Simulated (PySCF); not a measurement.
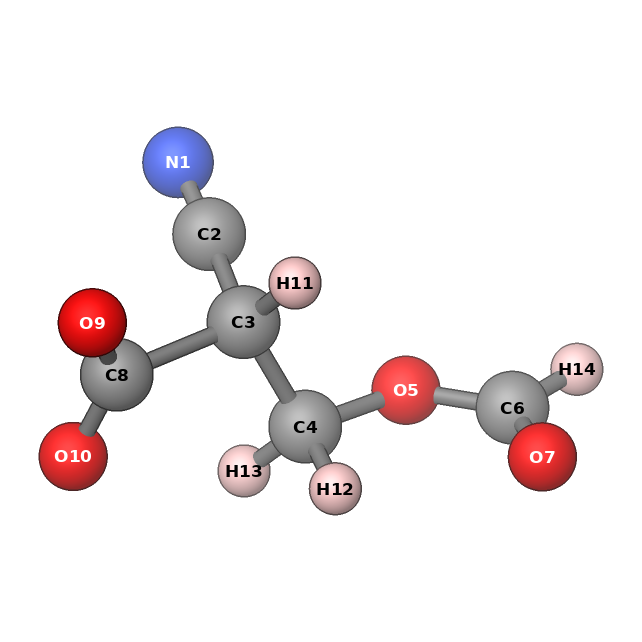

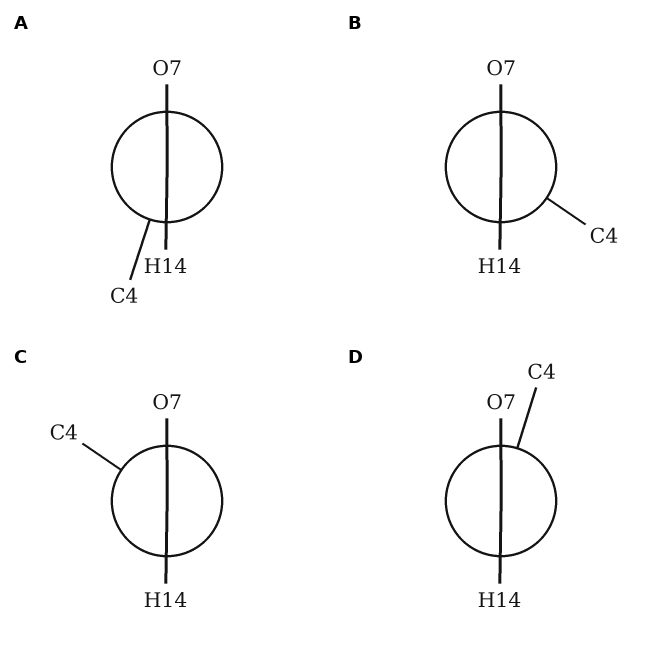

Atoms fade into the background with distance from the viewer. Bonds that would overlap in a projection are set slightly apart. Charge −1, singlet. The computed structure is the end point of a GFN2-xTB optimisation. No frequency run is at hand to confirm it as a minimum.

> Which Newman projection shows the view along C6–O5, with C6 in front?

D. The torsion angle O7–C6–O5–C4 is 4°, synperiplanar (eclipsed).

Time and hardware: the TDDFT wB97X-D/def2-SVPD run behind this (14 atoms in its input) needed 80 s on one thread of Arm Neoverse V2, with a peak memory of 1.1 GiB. The host was shared with other jobs, which can slow a run.
